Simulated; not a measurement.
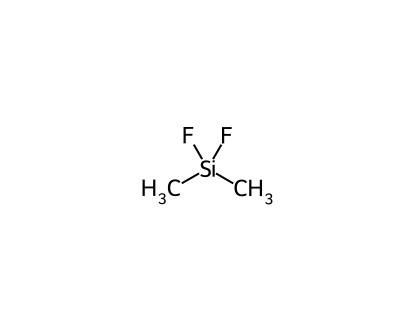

(Drawn from a calculation with the program.)

Question: Give its SMILES.

Answer: C[Si](C)(F)F

Question: What is the molecular formula?

Answer: C2H6F2Si.

Cost: the run behind this (11 atoms in its input) took 6 s (wall time) on 4 threads of Arm Neoverse V2. The host was shared with other jobs. The program was a development build.
